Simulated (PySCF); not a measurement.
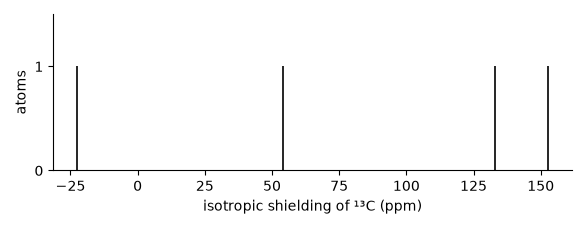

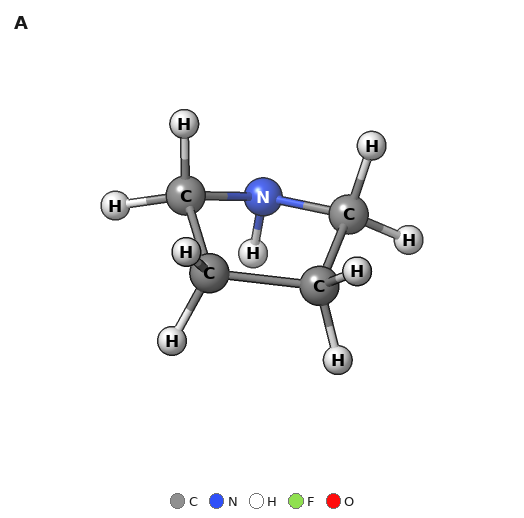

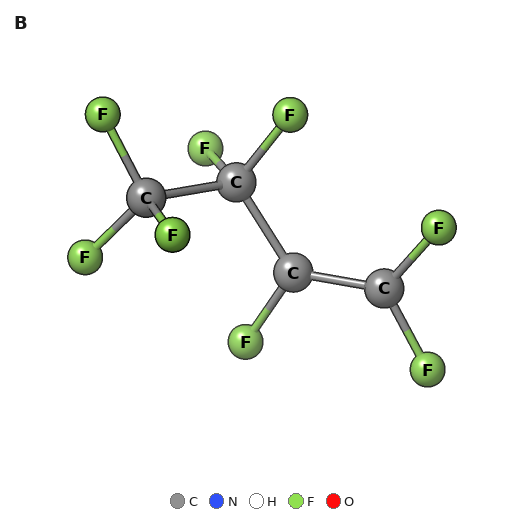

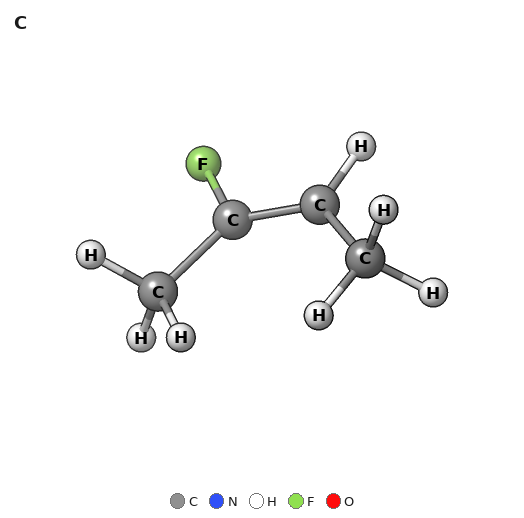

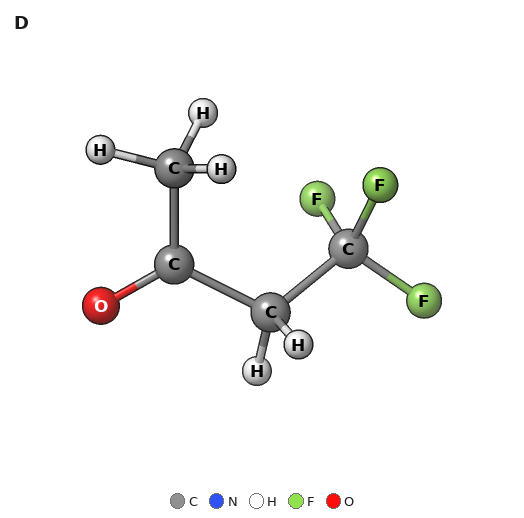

The sticks are computed shieldings of one of the molecules, for one fixed geometry (PBE0-D3(BJ)/def2-SVP) with near-equal lines merged to their mean. Low shielding means a high chemical shift. Method: GIAO PBE0/pcSseg-1 NMR shielding, non-relativistic, IEF-PCM chloroform (PySCF 2.14.0).

> Which molecule gives this pattern?

D, `CC(=O)CC(F)(F)F`. Its 4 C atoms give lines at −22.7, 54.1, 133.0, 152.7 ppm.

Run times: 4 timed runs behind this (PBE0/pcSseg-1 NMR shielding; inputs of 12 to 14 atoms) took 24 to 90 s of wall time each, on one thread (processor not recorded).
